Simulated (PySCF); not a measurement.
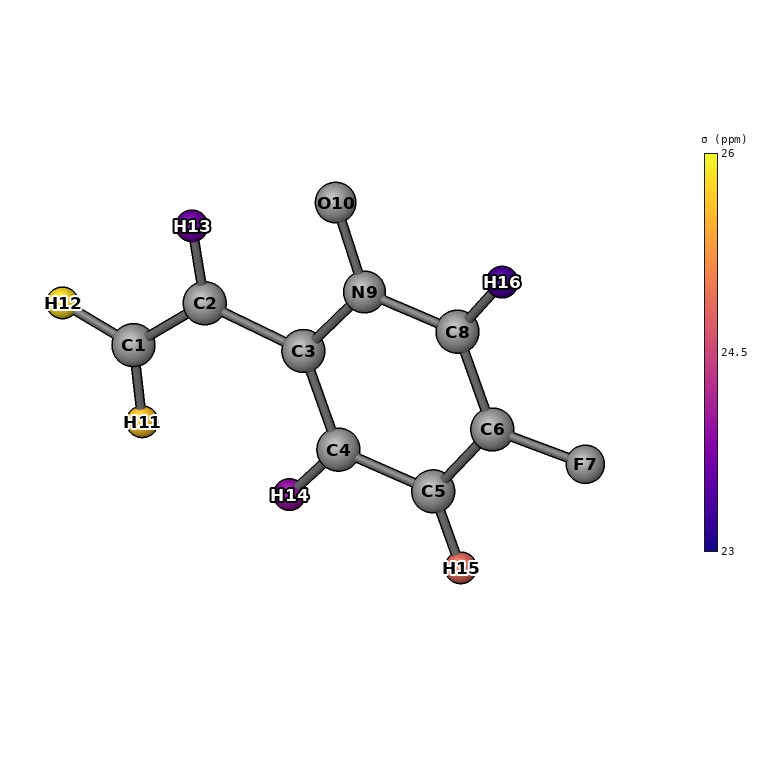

Atoms are coloured by their isotropic NMR shieldings (H only, the others grey). Computed geometry: GFN2-xTB optimisation. No frequency run is at hand to confirm it as a minimum. Properties computed with GIAO PBE0/pcSseg-1 NMR shielding, non-relativistic, gas phase (PySCF 2.14.0).

Give the isotropic NMR shieldings of the H atoms atom by atom.

```tsv
atom	σ (ppm)
H11	25.61
H12	25.79
H13	23.67
H14	23.93
H15	24.87
H16	23.38
```

Cost: the PBE0/pcSseg-1 NMR shielding run behind this (16 atoms in its input) took 2.1 min of wall time on one thread (processor not recorded).
